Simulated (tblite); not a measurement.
**Run report: C3H9F2Si2, geometry relaxation (part 2 of 4)**

The same run, continued: C3H9F2Si2, multiplicity 2, SMILES C[C]([SiH2][SiH3])C(F)F; GFN2-xTB geometry optimisation, gas phase (tblite 0.8.0). It belongs to a series of runs on one base structure; here: H added to sp2 C.

Geometry of the input (Å):
```
C  -0.9453  -1.2130  -0.9195
C  -0.9752  -0.3864  0.3050
Si 0.6726  -0.1886  1.1452
Si 2.2848  0.4843  -0.2736
C  -1.8446  0.8159  0.2986
F  -1.7351  1.4526  1.5209
F  -1.3530  1.6920  -0.6918
H  -0.5650  -2.2128  -0.6284
H  -1.9662  -1.2742  -1.3481
H  -0.2479  -0.7992  -1.6608
H  0.6868  0.7588  2.2365
H  1.0769  -1.5414  1.5762
H  2.0817  1.8901  -0.5647
H  3.6115  0.2409  0.3571
H  2.1270  -0.2876  -1.4976
H  -2.9166  0.5776  0.1334
```

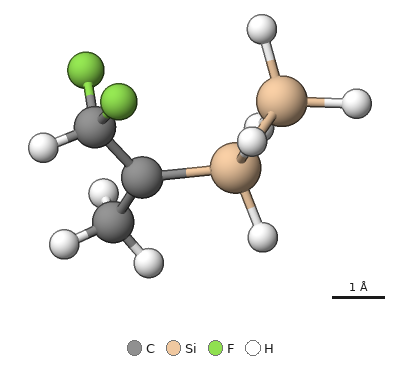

**Figure 1.** The geometry at step 44 of the log (ball-and-stick view, seen at a tilt).

## Trajectory as extended XYZ, continued
```
16
Properties=species:S:1:pos:R:3:forces:R:3 step=26 energy=-649.34284
C    -0.9925   -1.2348   -0.9039    0.0030   0.0230   0.0350
C    -0.8403   -0.3032    0.2483   -0.0260   0.0040  -0.0030
Si    0.7241   -0.2248    1.2289   -0.0500  -0.0020  -0.0070
Si    2.3632    0.5209   -0.2647   -0.0270   0.0180  -0.0290
C    -1.7911    0.8268    0.2687   -0.0190  -0.0180   0.0070
F    -1.7947    1.4956    1.4499    0.0580  -0.0020   0.0140
F    -1.4826    1.7935   -0.6734   -0.0060  -0.0220  -0.0020
H    -0.6088   -2.2226   -0.6539    0.0120   0.0250   0.0110
H    -2.0364   -1.3216   -1.2075    0.0220  -0.0150  -0.0050
H    -0.4259   -0.8749   -1.7710   -0.0660  -0.0180   0.0110
H     0.5452    0.6185    2.4088    0.0210  -0.0180  -0.0100
H     1.0099   -1.5989    1.6666    0.0140  -0.0210   0.0070
H     2.1934    1.9311   -0.6076    0.0290   0.0180   0.0100
H     3.7216    0.3233    0.2448   -0.0040   0.0030   0.0070
H     2.2406   -0.2444   -1.5124    0.0490   0.0080   0.0100
H    -2.8335    0.5245    0.0671   -0.0110   0.0180  -0.0550
16
Properties=species:S:1:pos:R:3:forces:R:3 step=29 energy=-649.34523
C    -1.0001   -1.2379   -0.8998   -0.0180  -0.0180  -0.0010
C    -0.8412   -0.2994    0.2431   -0.0100   0.0010   0.0140
Si    0.7204   -0.2270    1.2251    0.0250  -0.0150  -0.0060
Si    2.3697    0.5264   -0.2600   -0.0530  -0.0110   0.0620
C    -1.7915    0.8290    0.2654   -0.0020   0.0250  -0.0100
F    -1.7862    1.4989    1.4466   -0.0080  -0.0360  -0.0010
F    -1.4885    1.7992   -0.6744    0.0280  -0.0100  -0.0400
H    -0.6041   -2.2203   -0.6494    0.0120   0.0090   0.0140
H    -2.0468   -1.3352   -1.1888   -0.0030  -0.0260   0.0000
H    -0.4530   -0.8821   -1.7797   -0.0300   0.0110  -0.0050
H     0.5443    0.6127    2.4075    0.0200  -0.0230  -0.0020
H     1.0127   -1.6059    1.6507   -0.0020   0.0170   0.0020
H     2.2042    1.9351   -0.5960    0.0090   0.0780  -0.0160
H     3.7288    0.3327    0.2432    0.0270  -0.0080   0.0430
H     2.2554   -0.2425   -1.5000    0.0290  -0.0270  -0.0790
H    -2.8318    0.5251    0.0550   -0.0240   0.0330   0.0260
16
Properties=species:S:1:pos:R:3:forces:R:3 step=31 energy=-649.34685
C    -1.0080   -1.2413   -0.8959   -0.0210  -0.0310  -0.0220
C    -0.8423   -0.2955    0.2383    0.0000  -0.0160   0.0070
Si    0.7188   -0.2293    1.2204    0.0340  -0.0150  -0.0030
Si    2.3729    0.5306   -0.2515    0.0350   0.0120  -0.0120
C    -1.7920    0.8326    0.2610    0.0110   0.0170  -0.0220
F    -1.7800    1.4989    1.4440   -0.0470  -0.0170  -0.0120
F    -1.4907    1.8034   -0.6789    0.0350  -0.0050  -0.0310
H    -0.5991   -2.2175   -0.6442    0.0120  -0.0100   0.0100
H    -2.0570   -1.3495   -1.1710   -0.0280  -0.0360   0.0090
H    -0.4800   -0.8881   -1.7878   -0.0020   0.0270  -0.0090
H     0.5447    0.6056    2.4052    0.0140  -0.0160   0.0190
H     1.0151   -1.6105    1.6353   -0.0100   0.0150   0.0070
H     2.2135    1.9437   -0.5860    0.0020   0.0150  -0.0080
H     3.7387    0.3406    0.2460   -0.0380  -0.0040   0.0400
H     2.2696   -0.2427   -1.4938    0.0210   0.0140  -0.0360
H    -2.8318    0.5279    0.0474   -0.0180   0.0490   0.0620
16
Properties=species:S:1:pos:R:3:forces:R:3 step=34 energy=-649.35004
C    -1.0235   -1.2515   -0.8924    0.0120   0.0140   0.0070
C    -0.8476   -0.2945    0.2325    0.0020  -0.0180  -0.0250
Si    0.7192   -0.2346    1.2105   -0.0250   0.0460  -0.0330
Si    2.3802    0.5398   -0.2430    0.0570   0.0290  -0.1270
C    -1.7920    0.8398    0.2508    0.0030  -0.0460   0.0140
F    -1.7764    1.4968    1.4384   -0.0170   0.0740  -0.0150
F    -1.4853    1.8069   -0.6915    0.0220  -0.0200   0.0360
H    -0.5878   -2.2146   -0.6351   -0.0070  -0.0140  -0.0430
H    -2.0766   -1.3813   -1.1434   -0.0060  -0.0390   0.0260
H    -0.5233   -0.8916   -1.7989   -0.0110  -0.0050   0.0190
H     0.5524    0.5930    2.4019    0.0030  -0.0220   0.0170
H     1.0189   -1.6162    1.6112   -0.0110  -0.0300   0.0230
H     2.2289    1.9604   -0.5706   -0.0030  -0.0790  -0.0010
H     3.7441    0.3510    0.2616   -0.0440  -0.0040   0.0510
H     2.2981   -0.2394   -1.4903    0.0120   0.0890   0.0440
H    -2.8370    0.5449    0.0469    0.0130   0.0250   0.0060
16
Properties=species:S:1:pos:R:3:forces:R:3 step=37 energy=-649.35451
C    -1.0417   -1.2644   -0.8877    0.0010   0.0050   0.0150
C    -0.8556   -0.2972    0.2265   -0.0140   0.0040   0.0240
Si    0.7184   -0.2377    1.1954    0.0120   0.0160  -0.0310
Si    2.3930    0.5545   -0.2489   -0.0400  -0.0340   0.0720
C    -1.7920    0.8441    0.2423   -0.0140   0.0130   0.0470
F    -1.7739    1.5043    1.4290    0.0480   0.0820  -0.0040
F    -1.4740    1.8059   -0.7025    0.0240  -0.0180   0.0420
H    -0.5746   -2.2132   -0.6318   -0.0070  -0.0120  -0.0770
H    -2.0982   -1.4264   -1.1100    0.0300  -0.0070   0.0460
H    -0.5764   -0.8943   -1.8087   -0.0150  -0.0310   0.0140
H     0.5644    0.5732    2.4029   -0.0080  -0.0270  -0.0300
H     1.0209   -1.6252    1.5909   -0.0250   0.0390  -0.0160
H     2.2485    1.9748   -0.5571   -0.0200   0.0010  -0.0400
H     3.7392    0.3608    0.2909    0.0190  -0.0100   0.0620
H     2.3384   -0.2228   -1.4900   -0.0050   0.0410  -0.0660
H    -2.8439    0.5726    0.0472    0.0140  -0.0620  -0.0580
16
Properties=species:S:1:pos:R:3:forces:R:3 step=39 energy=-649.35898
C    -1.0616   -1.2769   -0.8801   -0.0320  -0.0380  -0.0070
C    -0.8623   -0.2963    0.2193   -0.0170  -0.0150   0.0800
Si    0.7183   -0.2377    1.1753    0.0570  -0.0580   0.0250
Si    2.4079    0.5671   -0.2469   -0.0300  -0.0540   0.1780
C    -1.7926    0.8498    0.2375    0.0150   0.0710   0.0060
F    -1.7663    1.5233    1.4176    0.0400  -0.0070   0.0020
F    -1.4620    1.8056   -0.7084    0.0220   0.0120  -0.0270
H    -0.5625   -2.2129   -0.6373    0.0080   0.0050  -0.0480
H    -2.1205   -1.4755   -1.0623    0.0390   0.0390   0.0420
H    -0.6400   -0.9045   -1.8207   -0.0260  -0.0120   0.0080
H     0.5719    0.5470    2.4011   -0.0190   0.0000  -0.0440
H     1.0193   -1.6319    1.5636   -0.0310   0.0870  -0.0500
H     2.2675    1.9871   -0.5444   -0.0290   0.0560  -0.0540
H     3.7421    0.3733    0.3262   -0.0050  -0.0100   0.0420
H     2.3796   -0.1990   -1.4906   -0.0050  -0.0010  -0.1260
H    -2.8465    0.5904    0.0385    0.0120  -0.0760  -0.0260
16
Properties=species:S:1:pos:R:3:forces:R:3 step=42 energy=-649.36488
C    -1.0926   -1.2965   -0.8677    0.0020   0.0130   0.0140
C    -0.8730   -0.2959    0.2135    0.0070  -0.0470   0.0240
Si    0.7207   -0.2413    1.1469    0.0020  -0.0130   0.0350
Si    2.4294    0.5804   -0.2282    0.0070   0.0150  -0.0360
C    -1.7905    0.8636    0.2281    0.0530  -0.0230  -0.0490
F    -1.7517    1.5476    1.4019    0.0050  -0.0660  -0.0100
F    -1.4417    1.8075   -0.7217   -0.0100   0.0140  -0.0570
H    -0.5444   -2.2108   -0.6494    0.0030   0.0210  -0.0030
H    -2.1501   -1.5419   -0.9858    0.0110   0.0610   0.0210
H    -0.7377   -0.9218   -1.8356   -0.0590   0.0170   0.0430
H     0.5802    0.5129    2.3895   -0.0310   0.0500   0.0020
H     1.0159   -1.6353    1.5107    0.0030  -0.0450  -0.0180
H     2.2894    2.0061   -0.5264   -0.0170  -0.0360  -0.0140
H     3.7499    0.3911    0.3821   -0.0380  -0.0130   0.0130
H     2.4348   -0.1642   -1.4951    0.0090   0.0550   0.0230
H    -2.8463    0.6073    0.0256    0.0530  -0.0020   0.0130
16
Properties=species:S:1:pos:R:3:forces:R:3 step=44 energy=-649.36673
C    -1.1164   -1.3103   -0.8563   -0.0100   0.0460  -0.0430
C    -0.8754   -0.2964    0.2099    0.0250  -0.0150  -0.1140
Si    0.7250   -0.2473    1.1327   -0.0410   0.0720   0.0010
Si    2.4494    0.5919   -0.2121   -0.0360   0.0370  -0.1340
C    -1.7816    0.8735    0.2127    0.0130  -0.0980  -0.0100
F    -1.7416    1.5532    1.3889    0.0190  -0.0040  -0.0270
F    -1.4334    1.8154   -0.7404    0.0000  -0.0520   0.0140
H    -0.5310   -2.2064   -0.6540   -0.0560   0.0450  -0.0350
H    -2.1754   -1.5826   -0.9236    0.1160   0.0610   0.0360
H    -0.8212   -0.9345   -1.8483   -0.0720  -0.0130   0.1740
H     0.5778    0.4936    2.3828   -0.0200   0.0400   0.0100
H     1.0140   -1.6446    1.4655    0.0310  -0.1300   0.0270
H     2.3053    2.0191   -0.5113   -0.0110  -0.0640   0.0100
H     3.7600    0.4065    0.4174   -0.0200  -0.0180   0.0190
H     2.4752   -0.1379   -1.4914    0.0140   0.0680   0.0860
H    -2.8382    0.6159    0.0158    0.0490   0.0260  -0.0150
16
Properties=species:S:1:pos:R:3:forces:R:3 step=47 energy=-649.37219
C    -1.1298   -1.3174   -0.8460   -0.0160  -0.0150  -0.0370
C    -0.8761   -0.3021    0.2097    0.0640   0.0350  -0.0540
Si    0.7242   -0.2511    1.1276    0.0460  -0.0350   0.0130
Si    2.4528    0.6013   -0.2149   -0.0240  -0.0180   0.0570
C    -1.7719    0.8719    0.2042   -0.0120   0.0040   0.0160
F    -1.7290    1.5583    1.3765    0.0260   0.0040  -0.0040
F    -1.4222    1.8104   -0.7527    0.0400  -0.0600   0.0000
H    -0.5246   -2.2035   -0.6691   -0.0330   0.0030  -0.0040
H    -2.1833   -1.6038   -0.8823    0.0030   0.0070   0.0490
H    -0.8794   -0.9344   -1.8411   -0.0010   0.0460   0.0050
H     0.5761    0.4864    2.3813   -0.0090   0.0180  -0.0110
H     1.0129   -1.6599    1.4473    0.0150   0.0110   0.0080
H     2.3134    2.0233   -0.5125   -0.0250   0.0490   0.0110
H     3.7469    0.4090    0.4511   -0.0420  -0.0050  -0.0160
H     2.5102   -0.1042   -1.4978    0.0040  -0.0270  -0.0130
H    -2.8278    0.6246    0.0073   -0.0380  -0.0170  -0.0200
16
Properties=species:S:1:pos:R:3:forces:R:3 step=50 energy=-649.37508
C    -1.1492   -1.3264   -0.8383   -0.0050   0.0130  -0.0120
C    -0.8666   -0.2994    0.1971    0.0010  -0.0240   0.0300
Si    0.7297   -0.2587    1.1200    0.0290  -0.0300   0.0030
Si    2.4591    0.6109   -0.2047   -0.0110   0.0260   0.0030
C    -1.7628    0.8733    0.1934    0.0130   0.0040  -0.0050
F    -1.7129    1.5642    1.3624   -0.0020   0.0120  -0.0040
F    -1.4060    1.8023   -0.7684    0.0170   0.0000  -0.0210
H    -0.5210   -2.1997   -0.6822   -0.0280  -0.0040  -0.0330
H    -2.1986   -1.6308   -0.8205    0.0200   0.0070   0.0220
H    -0.9521   -0.9339   -1.8407   -0.0100  -0.0090  -0.0340
H     0.5708    0.4771    2.3750    0.0050  -0.0160  -0.0200
H     1.0145   -1.6747    1.4177    0.0130   0.0430   0.0250
H     2.3203    2.0349   -0.5036   -0.0250   0.0170   0.0380
H     3.7400    0.4167    0.4835   -0.0130   0.0020  -0.0120
H     2.5478   -0.0752   -1.4971   -0.0060  -0.0410   0.0080
H    -2.8203    0.6283   -0.0049    0.0000   0.0000   0.0110
16
Properties=species:S:1:pos:R:3:forces:R:3 step=52 energy=-649.37596
C    -1.1528   -1.3268   -0.8382    0.0170   0.0180   0.0000
C    -0.8626   -0.2994    0.1950   -0.0290  -0.0230   0.0310
Si    0.7338   -0.2617    1.1186   -0.0220   0.0250  -0.0220
Si    2.4598    0.6137   -0.2009   -0.0020   0.0190  -0.0460
C    -1.7600    0.8735    0.1912    0.0190  -0.0110  -0.0040
F    -1.7101    1.5659    1.3595    0.0010   0.0120  -0.0170
F    -1.4007    1.7992   -0.7729   -0.0020   0.0030  -0.0070
H    -0.5235   -2.1999   -0.6875   -0.0070  -0.0060  -0.0370
H    -2.2003   -1.6345   -0.8063   -0.0020   0.0130   0.0020
H    -0.9658   -0.9333   -1.8427   -0.0230  -0.0220  -0.0160
H     0.5697    0.4774    2.3702    0.0090  -0.0190   0.0000
H     1.0172   -1.6750    1.4109    0.0250  -0.0140   0.0450
H     2.3168    2.0383   -0.4969   -0.0180   0.0030   0.0370
H     3.7388    0.4179    0.4889    0.0010   0.0080  -0.0090
H     2.5510   -0.0747   -1.4942   -0.0070  -0.0160   0.0360
H    -2.8190    0.6283   -0.0059    0.0390   0.0100   0.0090
16
Properties=species:S:1:pos:R:3:forces:R:3 step=55 energy=-649.37798
C    -1.1605   -1.3268   -0.8387   -0.0160  -0.0400   0.0060
C    -0.8595   -0.3048    0.1966   -0.0170  -0.0060  -0.0300
Si    0.7390   -0.2680    1.1135   -0.0290   0.0250  -0.0090
Si    2.4571    0.6249   -0.2021    0.0160  -0.0330   0.0110
C    -1.7504    0.8729    0.1862    0.0080   0.0150  -0.0020
F    -1.7004    1.5744    1.3486    0.0200   0.0090  -0.0060
F    -1.3877    1.7908   -0.7849    0.0040  -0.0050  -0.0020
H    -0.5303   -2.2015   -0.7094    0.0550  -0.0040  -0.0090
H    -2.2031   -1.6426   -0.7734   -0.0590   0.0110  -0.0400
H    -1.0046   -0.9345   -1.8494   -0.0280   0.0070   0.0250
H     0.5706    0.4708    2.3632    0.0100  -0.0040   0.0300
H     1.0286   -1.6779    1.4126    0.0240  -0.0200   0.0320
H     2.3092    2.0516   -0.4772   -0.0180   0.0110   0.0000
H     3.7288    0.4227    0.4981    0.0230   0.0220   0.0000
H     2.5657   -0.0750   -1.4859   -0.0200   0.0120  -0.0040
H    -2.8102    0.6320   -0.0091    0.0240  -0.0010  -0.0010
16
Properties=species:S:1:pos:R:3:forces:R:3 step=57 energy=-649.37892
C    -1.1710   -1.3330   -0.8350   -0.0370  -0.0320  -0.0160
C    -0.8621   -0.3071    0.1942    0.0100  -0.0070  -0.0390
Si    0.7381   -0.2702    1.1070    0.0100  -0.0210   0.0140
Si    2.4615    0.6302   -0.2002    0.0070  -0.0100   0.0350
C    -1.7457    0.8754    0.1810    0.0020   0.0060  -0.0060
F    -1.6925    1.5798    1.3413    0.0230   0.0110  -0.0010
F    -1.3804    1.7890   -0.7928    0.0140  -0.0010  -0.0070
H    -0.5252   -2.1996   -0.7180    0.0010   0.0200  -0.0150
H    -2.2116   -1.6575   -0.7492    0.0100   0.0000  -0.0380
H    -1.0417   -0.9383   -1.8498   -0.0230  -0.0070   0.0590
H     0.5721    0.4607    2.3625    0.0090  -0.0030   0.0160
H     1.0312   -1.6830    1.4048    0.0120   0.0280   0.0140
H     2.3135    2.0590   -0.4708   -0.0180  -0.0120   0.0040
H     3.7266    0.4288    0.5133    0.0180   0.0230  -0.0070
H     2.5847   -0.0626   -1.4859   -0.0230   0.0040  -0.0090
H    -2.8050    0.6373   -0.0137   -0.0140   0.0010  -0.0020
16
Properties=species:S:1:pos:R:3:forces:R:3 step=60 energy=-649.38057
C    -1.1911   -1.3433   -0.8316    0.0140   0.0370   0.0090
C    -0.8568   -0.3099    0.1829    0.0050  -0.0080   0.0220
Si    0.7412   -0.2768    1.1002    0.0120  -0.0100   0.0170
Si    2.4697    0.6386   -0.1900   -0.0200   0.0120   0.0110
C    -1.7334    0.8785    0.1705   -0.0010  -0.0140  -0.0180
F    -1.6750    1.5904    1.3264    0.0300  -0.0150  -0.0170
F    -1.3651    1.7836   -0.8094    0.0040   0.0120  -0.0120
H    -0.5240   -2.1962   -0.7417   -0.0450  -0.0100   0.0020
H    -2.2251   -1.6754   -0.7104    0.0140  -0.0510  -0.0020
H    -1.1082   -0.9449   -1.8474    0.0020   0.0180  -0.0200
H     0.5713    0.4472    2.3607    0.0040  -0.0080  -0.0020
H     1.0430   -1.6870    1.3972    0.0010   0.0120   0.0060
H     2.3066    2.0697   -0.4501   -0.0040  -0.0490   0.0010
H     3.7315    0.4442    0.5304    0.0200   0.0220  -0.0090
H     2.6012   -0.0505   -1.4784   -0.0160   0.0240   0.0110
H    -2.7934    0.6407   -0.0208   -0.0210   0.0270   0.0020
16
Properties=species:S:1:pos:R:3:forces:R:3 step=63 energy=-649.38197
C    -1.2064   -1.3478   -0.8298    0.0100  -0.0170  -0.0170
C    -0.8517   -0.3143    0.1770   -0.0330   0.0090   0.0200
Si    0.7457   -0.2845    1.0982   -0.0340   0.0230  -0.0140
Si    2.4722    0.6461   -0.1788    0.0180  -0.0470   0.0060
C    -1.7222    0.8796    0.1594    0.0040   0.0160   0.0010
F    -1.6544    1.5981    1.3106    0.0220  -0.0110  -0.0030
F    -1.3507    1.7792   -0.8256   -0.0060  -0.0210  -0.0060
H    -0.5317   -2.1962   -0.7650   -0.0050  -0.0160   0.0090
H    -2.2318   -1.6970   -0.6809    0.0130  -0.0150   0.0240
H    -1.1627   -0.9461   -1.8464    0.0170   0.0270  -0.0220
H     0.5727    0.4376    2.3584   -0.0050  -0.0030   0.0150
H     1.0568   -1.6893    1.3945   -0.0040  -0.0430   0.0090
H     2.2963    2.0734   -0.4296   -0.0090   0.0180  -0.0180
H     3.7373    0.4613    0.5408    0.0000   0.0190  -0.0160
H     2.6092   -0.0401   -1.4685   -0.0120   0.0330   0.0130
H    -2.7862    0.6491   -0.0258    0.0250   0.0260  -0.0030
```

The GFN2-xTB geometry optimisation behind this (16 atoms in its input) took 0.76 s of wall time on one thread of Arm Neoverse V2, with a peak memory of 0.18 GiB. The host was shared, so the time is rough.
